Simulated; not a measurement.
# LiBe2P2: relaxing a made-up structure

This structure for LiBe2P2 is made up. Its elements were placed in a known structure type with a cell scaled to their sizes. What cell does the guess relax to, and how far off was it?

Program: an electronic-structure code. Level of theory: DFT, PBEsol, plane-wave PAW, files of the set soft_1, scalar-relativistic, no spin, cell and ions relaxed at zero pressure; PAW set soft_1. Results are calculated unless marked as measured.

## Step 1: Set-up

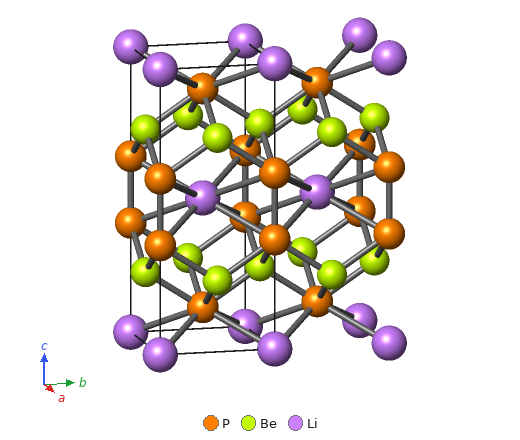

The starting structure, seen slightly off an axis (phosphorus orange, beryllium green, lithium purple). 1×2×1 cells are drawn. This picture shows the conventional cell, with its axes. Some periodic images of atoms are drawn too.

As a file:

```cif
data_structure
_symmetry_space_group_name_H-M 'I4/mmm'
_symmetry_Int_Tables_number 139
_cell_length_a 3.7080
_cell_length_b 3.7080
_cell_length_c 9.1280
_cell_angle_alpha 90.000
_cell_angle_beta 90.000
_cell_angle_gamma 90.000
_cell_volume 125.50
loop_
_atom_site_label
_atom_site_type_symbol
_atom_site_symmetry_multiplicity
_atom_site_Wyckoff_symbol
_atom_site_fract_x
_atom_site_fract_y
_atom_site_fract_z
_atom_site_occupancy
P1 P 4 e 0.50000 0.50000 0.11670 1
Be1 Be 4 d 0.50000 0.00000 0.25000 1
Li1 Li 2 a 0.00000 0.00000 0.00000 1
```

## Step 2: Relaxing cell and atoms

The guessed cell has no reason to be at equilibrium. It is relaxed with the atoms, within the space group of the guess.

input.yaml reads:

```yaml
crystal:
  lattice:
    - [-1.854, 1.854, 4.564]
    - [1.854, -1.854, 4.564]
    - [1.854, 1.854, -4.564]
  atoms:
    - { symbol: P, position: [0.6167, 0.6167, 0.0] }
    - { symbol: P, position: [0.3833, 0.3833, 0.0] }
    - { symbol: Be, position: [0.25, 0.75, 0.5] }
    - { symbol: Be, position: [0.75, 0.25, 0.5] }
    - { symbol: Li, position: [0.0, 0.0, 0.0] }
kpoints:
  mp_grid: { grid: [10, 10, 10] }
scf:
  occupations: { method: fermi_dirac, width: 0.05 }
hamiltonian:
  xc: pbesol
  pseudopotentials: { kind: paw, paw: { folder: soft_1 }, xc_functional: pbe }
relax:
  f_tol: 0.015
  max_steps: 70
  cell: {}
output:
  forces: true
  stress: true
```

Command:

```
$ dft run input.yaml --threads 4 --pin off --max-ram 8192MiB --backend cpu --events-out ev --progress --plain --runs-dir out
```

Numbers of over 12 decimals in the logs are rounded to 6 here.

The log of the run:

```text
basis.fft_grid_basis auto: the FFT boxes are laid along the combinations [[1, 0, 1], [0, 1, 1], [0, 0, 1]] of the cell's own vectors, 3.708, 3.708 and 5.264 Å long. The dense box has 25×25×36 points. Along the cell's own vectors, as sized, it would have 36×36×36, 2.07 times as many. Of the 16 symmetry operations that the crystal satisfies within crystal.symmetry.tolerance (time reversal apart; of a slab, those that k [...]
Engine: dft, x86_64-unknown-linux-gnu
Pseudopotentials: kind: paw
Pseudopotential: P, paw, valence charge 5, recommended cutoff 420 eV (normal), soft_1/P.paw
Pseudopotential: Be, paw, valence charge 2, recommended cutoff 420 eV (normal), soft_1/Be.paw
Pseudopotential: Li, paw, valence charge 3, recommended cutoff 420 eV (normal), soft_1/Li.paw
Functional definition: PBEsol
  exchange = pbesol_x
  correlation = pbesol_c
Crystal: 5 atoms, lattice volume = 62.752 Å³
Basis set: ecut = 420 eV, 1243 PW (Γ), FFT grids on a1+a3, a2+a3, a3, exchange–correlation on 50×50×72 points (8 copies of the dense FFT grid, shifted against one another)
Bands: 14, of which v1, the nominal top of the filled ones, is band 9 counted from 1 (8 counted from 0)
Symmetry: 16 space group operations
Space group: I4/mmm (ITA 139), of the structure as read, at distance tolerance 4.0e-5 Å
k-points: 102 of 1000
Non-local potential: P, projectors of the file, l = 0: 2, l = 1: 2, l = 2: 1
Non-local potential: Be, projectors of the file, l = 0: 2, l = 1: 2, l = 2: 1
Non-local potential: Li, projectors of the file, l = 0: 3, l = 1: 2, l = 2: 1
PAW form: soft (Blöchl's): semilocal exchange-correlation on the pseudo side does not see the compensation charge
PAW frozen core: P, regenerated for the run's functional, and the local potential with it (the file was generated under x = pbe(κ = 0.804, μ = 0.219515), c = pbe(β = 0.066725))
PAW frozen core: Be, regenerated for the run's functional, and the local potential with it (the file was generated under x = pbe(κ = 0.804, μ = 0.219515), c = pbe(β = 0.066725))
PAW one-centre angular grid: P, 110 points (default); XC on 64 Gauss nodes
PAW one-centre angular grid: Be, 110 points (default); XC on 64 Gauss nodes
PAW one-centre angular grid: Li, 110 points (default); XC on 64 Gauss nodes
Initial density: superposition of atomic densities (chi_scale 0.1, normalization cell, long waves kept (reshape's long-wave potential 0.00 eV rms))
Initial wavefunctions: pseudopotential atomic-orbital guess
Functional: x = pbesol(κ = 0.804, μ = 0.123457), c = pbesol(β = 0.046)
SCF iter   1: F=—  HF=-1865.058512 eV  |F-HF|=—  |Δ(HF+E_count)|=         —  Δρ=3.02e-2  dr2=7.52e-1  ethr=3.10e-3  ⟨swp⟩=7.3  Hψ=10870  notcnv=0
preconditioner: auto → Kerker (q_TF=auto, 2.195 Å⁻¹)  [metal: Δε(μ)=0.034 eV  Ē_g=9.624 eV  σ=0.050 eV  W_gap=0.17  n_scr=10 (ndim 8)  ℏωp=18.2 eV  f_vac=0.000  D(μ)=1.81/eV (n_scr^D=10)]
SCF iter   2: F=—  HF=-1864.911885 eV  |F-HF|=—  |Δ(HF+E_count)|=   1.47e-1  Δρ=1.77e-2  dr2=2.67e-1  ethr=3.10e-3  ⟨swp⟩=1.2  Hψ=2263  notcnv=0  defer=1
SCF iter   3: F=—  HF=-1864.839244 eV  |F-HF|=—  |Δ(HF+E_count)|=   7.26e-2  Δρ=2.32e-3  dr2=5.65e-3  ethr=1.57e-3  ⟨swp⟩=2.7  Hψ=2403  notcnv=0  defer=13
SCF iter   4: F=—  HF=-1864.838240 eV  |F-HF|=—  |Δ(HF+E_count)|=   1.00e-3  Δρ=5.45e-4  dr2=4.81e-4  ethr=3.32e-5  ⟨swp⟩=2.6  Hψ=2463  notcnv=0  defer=17
SCF iter   5: F=—  HF=-1864.838139 eV  |F-HF|=—  |Δ(HF+E_count)|=   1.01e-4  Δρ=1.86e-4  dr2=3.48e-5  ethr=2.83e-6  ⟨swp⟩=2.4  Hψ=1941  notcnv=0  defer=17
SCF iter   6: F=—  HF=-1864.838134 eV  |F-HF|=—  |Δ(HF+E_count)|=   5.24e-6  Δρ=4.30e-5  dr2=1.30e-6  ethr=2.05e-7  ⟨swp⟩=2.5  Hψ=2328  notcnv=0  defer=17
SCF iter   7: F=-1864.838134 eV  HF=-1864.838134 eV  |F-HF|=1.83e-9  |Δ(HF+E_count)|=   1.35e-7  Δρ=8.89e-6  dr2=5.93e-8  ethr=5.88e-10  ⟨swp⟩=5.4  Hψ=5101  notcnv=0
SCF 1 converged in 7 iterations: F = -1864.838134 eV  dr2 = 5.93e-8
  greatest PAW one-centre occupation: 0.999 electrons in one spin orbital (limit 2), on the Li atom at site 4 (counted from 0), in its partial waves of l = 0
relax step   1: F+E_penalty+E_count = -1864.83813421 eV  Δ(F+E_penalty+E_count) = +0.000e0 eV  max|allowed force component| = 2.353e0 eV/Å  Δτ_max = 0.0000 Å  P = +2.431 GPa  Ω = 62.752 Å³  (7 SCF iters, dr2 threshold 1.00e-7 eV, accepted)
Crystal: 5 atoms, lattice volume = 63.627 Å³
Basis set: ecut = 420 eV, 1259 PW (Γ), FFT grids on a1+a3, a2+a3, a3, exchange–correlation on 50×50×72 points (8 copies of the dense FFT grid, shifted against one another)
Initial density: handed on by an earlier stage of this run
Initial wavefunctions: those handed on with the density
iter 1 solved again at ethr=5.68e-5 eV; its pass at ethr=3.10e-3 eV (dr2=9.66e-3 eV) is discarded
SCF iter   1: F=—  HF=-1865.011303 eV  |F-HF|=—  |Δ(HF+E_count)|=         —  Δρ=3.11e-3  dr2=8.85e-3  ethr=5.68e-5  ⟨swp⟩=2.0  Hψ=11882  notcnv=0
preconditioner: auto → Kerker (q_TF=auto, 2.190 Å⁻¹)  [metal: Δε(μ)=0.054 eV  Ē_g=9.504 eV  σ=0.050 eV  W_gap=0.25  n_scr=10 (ndim 8)  ℏωp=18.0 eV  f_vac=0.000  D(μ)=1.56/eV (n_scr^D=10)]
SCF iter   2: F=—  HF=-1865.009596 eV  |F-HF|=—  |Δ(HF+E_count)|=   1.71e-3  Δρ=1.79e-3  dr2=2.77e-3  ethr=5.21e-5  ⟨swp⟩=1.1  Hψ=1446  notcnv=0
SCF iter   3: F=—  HF=-1865.008906 eV  |F-HF|=—  |Δ(HF+E_count)|=   6.90e-4  Δρ=2.50e-4  dr2=6.76e-5  ethr=1.63e-5  ⟨swp⟩=2.3  Hψ=1967  notcnv=0
SCF iter   4: F=—  HF=-1865.008883 eV  |F-HF|=—  |Δ(HF+E_count)|=   2.34e-5  Δρ=7.41e-5  dr2=9.04e-6  ethr=3.97e-7  ⟨swp⟩=2.5  Hψ=2211  notcnv=0
SCF iter   5: F=-1865.008881 eV  HF=-1865.008881 eV  |F-HF|=1.13e-7  |Δ(HF+E_count)|=   2.27e-6  Δρ=2.13e-5  dr2=4.20e-7  ethr=2.94e-9  ⟨swp⟩=4.0  Hψ=5874  notcnv=0
SCF 2 converged in 5 iterations: F = -1865.008881 eV  dr2 = 4.20e-7
relax step   2: F+E_penalty+E_count = -1865.00888070 eV  Δ(F+E_penalty+E_count) = -1.707e-1 eV  max|allowed force component| = 1.179e0 eV/Å  Δτ_max = 0.0420 Å  P = +1.301 GPa  Ω = 63.627 Å³  energy of the carried Pulay correction = -5.977e-5 eV  (5 SCF iters, dr2 threshold 5.00e-7 eV, accepted)
Crystal: 5 atoms, lattice volume = 64.340 Å³
iter 1 solved again at ethr=5.82e-5 eV; its pass at ethr=3.10e-3 eV (dr2=9.90e-3 eV) is discarded
SCF iter   1: F=—  HF=-1865.155863 eV  |F-HF|=—  |Δ(HF+E_count)|=         —  Δρ=4.27e-3  dr2=1.03e-2  ethr=5.82e-5  ⟨swp⟩=2.0  Hψ=12148  notcnv=0
preconditioner: auto → Kerker (q_TF=auto, 2.186 Å⁻¹)  [metal: Δε(μ)=0.012 eV  Ē_g=9.429 eV  σ=0.050 eV  W_gap=0.06  n_scr=10 (ndim 8)  ℏωp=17.9 eV  f_vac=0.000  D(μ)=1.66/eV (n_scr^D=10)]
SCF iter   2: F=—  HF=-1865.154560 eV  |F-HF|=—  |Δ(HF+E_count)|=   1.30e-3  Δρ=2.63e-3  dr2=4.33e-3  ethr=5.82e-5  ⟨swp⟩=1.1  Hψ=1440  notcnv=0
SCF iter   3: F=—  HF=-1865.153727 eV  |F-HF|=—  |Δ(HF+E_count)|=   8.32e-4  Δρ=3.41e-4  dr2=1.06e-4  ethr=2.55e-5  ⟨swp⟩=1.3  Hψ=1552  notcnv=0
SCF iter   4: F=—  HF=-1865.153699 eV  |F-HF|=—  |Δ(HF+E_count)|=   2.84e-5  Δρ=7.86e-5  dr2=4.32e-6  ethr=6.26e-7  ⟨swp⟩=2.2  Hψ=2036  notcnv=0
SCF iter   5: F=-1865.153699 eV  HF=-1865.153699 eV  |F-HF|=9.03e-9  |Δ(HF+E_count)|=   3.51e-7  Δρ=1.34e-5  dr2=1.37e-7  ethr=2.94e-9  ⟨swp⟩=5.0  Hψ=4934  notcnv=0
SCF 3 converged in 5 iterations: F = -1865.153699 eV  dr2 = 1.37e-7
relax step   3: F+E_penalty+E_count = -1865.15369934 eV  Δ(F+E_penalty+E_count) = -1.448e-1 eV  max|allowed force component| = 3.808e-1 eV/Å  Δτ_max = 0.0348 Å  P = +1.381 GPa  Ω = 64.340 Å³  energy of the carried Pulay correction = -1.078e-4 eV  (5 SCF iters, dr2 threshold 5.00e-7 eV, accepted)
[... from here on, the SCF cycles and remarks between the steps are left out ...]
relax step   4: F+E_penalty+E_count = -1865.27346466 eV  Δ(F+E_penalty+E_count) = -1.198e-1 eV  max|allowed force component| = 8.186e-3 eV/Å  Δτ_max = 0.0215 Å  P = +1.184 GPa  Ω = 65.203 Å³  energy of the carried Pulay correction = -1.652e-4 eV  (5 SCF iters, dr2 threshold 5.00e-7 eV, accepted)
relax step   5: F+E_penalty+E_count = -1865.31307598 eV  Δ(F+E_penalty+E_count) = -3.961e-2 eV  max|allowed force component| = 6.516e-2 eV/Å  Δτ_max = 0.0092 Å  P = +0.347 GPa  Ω = 66.183 Å³  energy of the carried Pulay correction = -2.296e-4 eV  (6 SCF iters, dr2 threshold 5.00e-7 eV, accepted)
relax step   6: F+E_penalty+E_count = -1865.31356793 eV  Δ(F+E_penalty+E_count) = -4.919e-4 eV  max|allowed force component| = 7.026e-2 eV/Å  Δτ_max = 0.0114 Å  P = +0.548 GPa  Ω = 66.373 Å³  energy of the carried Pulay correction = -2.419e-4 eV  (4 SCF iters, dr2 threshold 3.05e-7 eV, accepted)
relax step   7: F+E_penalty+E_count = -1865.31437300 eV  Δ(F+E_penalty+E_count) = -8.051e-4 eV  max|allowed force component| = 3.268e-3 eV/Å  Δτ_max = 0.0021 Å  P = +0.053 GPa  Ω = 66.711 Å³  energy of the carried Pulay correction = -2.638e-4 eV  (5 SCF iters, dr2 threshold 5.00e-7 eV, accepted)
relax step   8: F+E_penalty+E_count = -1865.31438328 eV  Δ(F+E_penalty+E_count) = -1.027e-5 eV  max|allowed force component| = 2.550e-4 eV/Å  Δτ_max = 0.0004 Å  P = -0.000 GPa  Ω = 66.769 Å³  energy of the carried Pulay correction = -2.676e-4 eV  (4 SCF iters, dr2 threshold 1.83e-8 eV, accepted)
relax step   9: F+E_penalty+E_count = -1865.31751772 eV  Δ(F+E_penalty+E_count) = -3.134e-3 eV  max|allowed force component| = 7.044e-4 eV/Å  Δτ_max = 0.0000 Å  P = +0.067 GPa  Ω = 66.769 Å³  stress off target by 1.83e-1 GPa  SCF on the basis re-selected at this cell (its energy is not comparable with the rows above)  (6 SCF iters)
relax step  10: F+E_penalty+E_count = -1865.31761844 eV  Δ(F+E_penalty+E_count) = -1.007e-4 eV  max|allowed force component| = 8.162e-5 eV/Å  Δτ_max = 0.0016 Å  P = +0.006 GPa  Ω = 66.878 Å³  energy of the carried Pulay correction = -5.798e-6 eV  (4 SCF iters, dr2 threshold 8.39e-8 eV, accepted)
iter 1 solved again at ethr=7.21e-6 eV; its pass at ethr=3.10e-3 eV (dr2=1.22e-3 eV) is discarded
SCF iter   1: F=—  HF=-1865.317645 eV  |F-HF|=—  |Δ(HF+E_count)|=         —  Δρ=1.38e-5  dr2=9.62e-8  ethr=7.21e-6  ⟨swp⟩=3.0  Hψ=13984  notcnv=0
eigensolver tolerance schedule: the retry pair's looser diagonalisation over-reported the residual by 12737.51 of it (diagonalisation noise at an unbounded share of the residual, at the tolerance the schedule requests for it); recorded, not acted on — ethr = c·dr2/N_el stays at c = 1.0e-1
preconditioner: auto → Kerker (q_TF=auto, 2.171 Å⁻¹)  [metal: Δε(μ)=0.014 eV  Ē_g=9.268 eV  σ=0.050 eV  W_gap=0.07  n_scr=10 (ndim 8)  ℏωp=17.6 eV  f_vac=0.000  D(μ)=1.11/eV (n_scr^D=2)]
SCF iter   2: F=—  HF=-1865.317624 eV  |F-HF|=—  |Δ(HF+E_count)|=   2.06e-5  Δρ=6.62e-6  dr2=8.50e-9  ethr=5.66e-10  ⟨swp⟩=3.5  Hψ=3049  notcnv=0
SCF iter   3: F=—  HF=-1865.317624 eV  |F-HF|=—  |Δ(HF+E_count)|=   2.83e-8  Δρ=3.83e-6  dr2=3.89e-9  ethr=5.00e-11  ⟨swp⟩=1.2  Hψ=1455  notcnv=0
SCF iter   4: F=—  HF=-1865.317624 eV  |F-HF|=—  |Δ(HF+E_count)|=   1.20e-8  Δρ=8.24e-7  dr2=3.73e-10  ethr=2.29e-11  ⟨swp⟩=2.5  Hψ=2226  notcnv=0
SCF iter   5: F=—  HF=-1865.317624 eV  |F-HF|=—  |Δ(HF+E_count)|=  4.61e-10  Δρ=3.25e-7  dr2=8.21e-11  ethr=2.19e-12  ⟨swp⟩=1.2  Hψ=1486  notcnv=0
SCF iter   6: F=-1865.317624 eV  HF=-1865.317624 eV  |F-HF|=7.28e-12  |Δ(HF+E_count)|=  9.09e-12  Δρ=1.32e-7  dr2=1.19e-11  ethr=1.00e-12  ⟨swp⟩=4.8  Hψ=4234  notcnv=0
SCF 11 converged in 6 iterations: F = -1865.317624 eV  dr2 = 1.19e-11
relax step  11: F+E_penalty+E_count = -1865.31762418 eV  Δ(F+E_penalty+E_count) = -5.740e-6 eV  max|allowed force component| = 4.151e-5 eV/Å  Δτ_max = 0.0000 Å  P = +0.005 GPa  Ω = 66.878 Å³  stress off target by 1.91e-2 GPa  SCF on the basis re-selected at this cell (its energy is not comparable with the rows above)  (6 SCF iters)
basis re-selected at this cell: Δ(F+E_penalty+E_count) = -5.740e-6 eV, ΔP = -0.000 GPa vs the last step (what re-selecting the basis moved, of the pressure what is left beyond the Pulay correction that the steps carried, after the strain that the cell walked since its last selection, with what the two solves' SCF thresholds leave and, on support functions, any second-order correction that the steps lacked; it is no m [...]
SCF converged after 6 iterations
Free energy (F): -1865.317624 eV
Harris-Foulkes:  -1865.317624 eV  (|F-HF|=7.28e-12)
Internal energy: -1865.308106 eV  (E = F + TS)
E sigma→0 (E₀):  -1865.312865 eV
Entropy (-TS):   -0.009518 eV (-1.904 meV/atom)
Fermi energy:    6.460862 eV
--- Per-component energies (eV) ---
  E_band       = -62.187171
  E_kinetic    = 195.324641
  E_local      = -223.649619  (includes V_loc(G=0)·N_el)
  E_nonlocal   = 53.475972
  E_hartree    = 61.479861
  E_xc         = -194.009891
  E_vxc        = -175.558797  (∫ρ·V_xc dr)
  E_paw        = -1222.251694  (= ΣΔE_a)
  E_vpaw       = -34.739341  (= ΣTr[D̂ρ^β])
  E_aug_tail   = 0.000254  (compensation charges beyond the density's cutoff)
  E_ewald      = -535.788885
  E_core_change = 0.111255  (= ΣΔE_core)
  E_smearing   = -0.009518  (= −TS)
  E_closure    = 0.000000  (closes the sum)
  Σ components = -1865.317624   (vs F -1865.317624, Δ=0.00e0)
--- Forces (eV/Å), atoms counted from 1 ---
  atom   1  P      0.00000000     0.00000000    -0.00004151
  atom   2  P     -0.00000000     0.00000000     0.00004151
  atom   3  Be    -0.00000000     0.00000000    -0.00000000
  atom   4  Be     0.00000000    -0.00000000     0.00000000
  atom   5  Li    -0.00000000     0.00000000     0.00000000
  max |Σ_I F_I| component: 1.47e-17 eV/Å
--- Stress (GPa, compression-positive) ---
       -0.001695       0.000000      -0.000000
        0.000000      -0.001695      -0.000000
       -0.000000      -0.000000       0.019138
  P = ⅓ Tr σ = 0.0052 GPa (0.052 kbar)
--- Relaxed structure (9 steps of the walk, 9 accepted, 2 SCFs on fresh bases) ---
  F+E_penalty+E_count = -1865.31762418 eV   max|allowed force component| = 4.151e-5 eV/Å   (the final SCF, on the basis selected at the relaxed cell)
  cell:  # Å, volume = 66.8776 Å³
    - [-1.784768, 1.784768, 5.248762]
    - [1.784768, -1.784768, 5.248762]
    - [1.784768, 1.784768, -5.248762]
  atoms:
    - { symbol: P, position: [0.629716, 0.629716, 0] }
    - { symbol: P, position: [0.370284, 0.370284, 0] }
    - { symbol: Be, position: [0.25, 0.75, 0.500000] }
    - { symbol: Be, position: [0.75, 0.25, 0.5] }
    - { symbol: Li, position: [0, 0, 0] }
```

It took 11 s on 4 threads of AMD EPYC 7B13 (Zen 3), shared host; peak memory 0.44 GiB.

Step by step:

| step | energy less that of the first step (eV) | largest force component (eV/Å) | pressure (GPa) | volume (Å³) |
| --- | --- | --- | --- | --- |
| 1 | 0.0000 | 2.3526 | 2.43 | 62.75 |
| 2 | -0.1707 | 1.1790 | 1.30 | 63.63 |
| 3 | -0.3156 | 0.3808 | 1.38 | 64.34 |
| 4 | -0.4353 | 0.0082 | 1.18 | 65.20 |
| 5 | -0.4749 | 0.0652 | 0.35 | 66.18 |
| 6 | -0.4754 | 0.0703 | 0.55 | 66.37 |
| 7 | -0.4762 | 0.0033 | 0.05 | 66.71 |
| 8 | -0.4762 | 0.0003 | 0.00 | 66.77 |
| 9* | -0.4794 | 0.0007 | 0.07 | 66.77 |
| 10 | -0.4795 | 0.0001 | 0.01 | 66.88 |
| 11* | -0.4795 | 0.0000 | 0.01 | 66.88 |

Relaxation steps marked * repeat the geometry before them on a plane-wave basis chosen anew for their cell, so energy and pressure can jump there.

The run keeps the 16 symmetry operations that it works with, so distortions that break them were not tested.

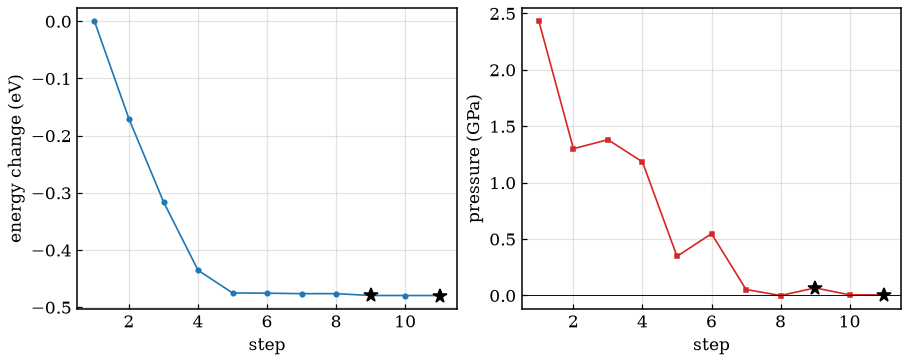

Energy and pressure along the relaxation. Stars mark steps on a basis chosen anew.

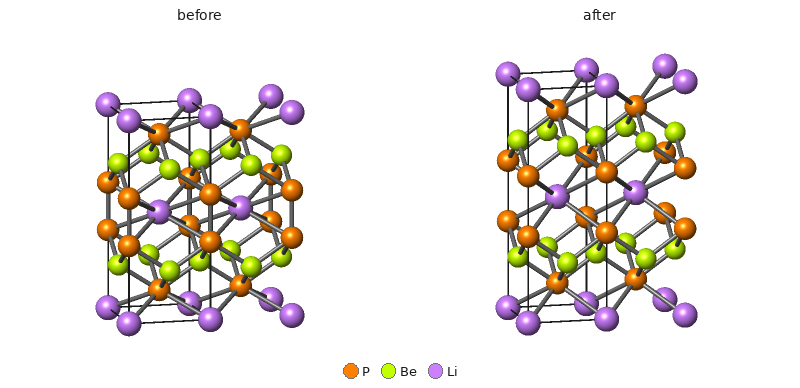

The structure before and after the relaxation, drawn at the same scale.

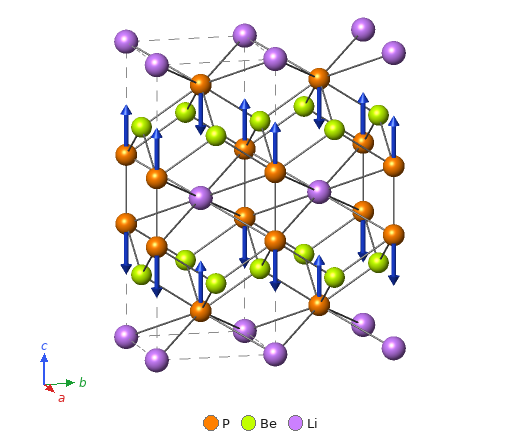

Displacements in the relaxation, exaggerated, measured against the changing cell; the longest in the cell stands for 0.14 Å. 1×2×1 conventional cells are drawn. Some periodic images of atoms are drawn too.

```
     cell as run  before   after   change
           a (Å)   5.264   5.824  +10.7 %
           b (Å)   5.264   5.824  +10.7 %
           c (Å)   5.264   5.824  +10.7 %
           α (°)  138.75  144.31   +4.0 %
           β (°)  138.75  144.31   +4.0 %
           γ (°)   59.75   51.36  -14.0 %
volume (Å³/atom)   12.55   13.38   +6.6 %
```

The atoms that moved most (Å, as changes of fractional coordinates times the final cell):

```
atom     dx     dy      dz  length
  P1  0.000  0.000   0.137   0.137
  P2  0.000  0.000  -0.137   0.137
```

The relaxed structure:

```xyz
5
Lattice="-1.7848 1.7848 5.2488 1.7848 -1.7848 5.2488 1.7848 1.7848 -5.2488" Properties=species:S:1:pos:R:3 pbc="T T T"
P     0.0000    0.0000    6.6105
P     0.0000    0.0000    3.8871
Be    1.7848    0.0000    2.6244
Be    0.0000    1.7848    2.6244
Li    0.0000    0.0000    0.0000
```

This step gave:

| Item | Value |
| --- | --- |
| free energy | -1865.3176 eV |
| energy at zero smearing | -1865.3129 eV |
| smearing term TS | 0.009518 eV |
| Fermi energy | 6.461 eV |
| electrons | 17 |
| symmetry operations | 16 |
| pressure | 0.005249 GPa |

The shortest distance of each pair, which need not be the same contact before and after:

| pair | guess (Å) | relaxed (Å) |
| --- | --- | --- |
| Be–P | 2.218 | 2.186 |
| Be–Be | 2.622 | 2.524 |
| P–P | 2.130 | 2.723 |
| Li–P | 2.830 | 2.868 |
| Be–Li | 2.940 | 3.174 |

The relaxation ends with a largest force component of 4.2e-5 eV/Å and a pressure of 0.01 GPa.

## Step 3: Results

| Property | Result |
| --- | --- |
| space group, relaxed | I4/mmm |
| conventional cell | a = 3.570, b = 3.570, c = 10.498 Å; α = 90.0°, β = 90.0°, γ = 90.0° |
| volume per atom | 13.38 Å³ (guess 12.55) |

What this shows: LiBe2P2 relaxes to I4/mmm with a = 3.570, b = 3.570 and c = 10.498 Å. The guessed volume was 6 % too small. The space group I4/mmm was held in the relaxation, so the end point is a stationary structure within it and may be a saddle against distortions or other arrangements. Mesh and cutoff weren't tested. A vector of the cell changed its length by 11 %, more than the volume shows. No dispersion term is used, so weakly bound directions may come out too long. Nothing here tests whether the compound is stable against decomposition.

[Logs are printed without paths, hosts, clocks, repeated set-up lines and the standing remarks that a program may print on its own settings, such as how far it seeks lower states.]

[Hosts, paths, dates, database ids (printed as entryN), source tags and the programs' standing remarks are cut or masked in the printed files.]
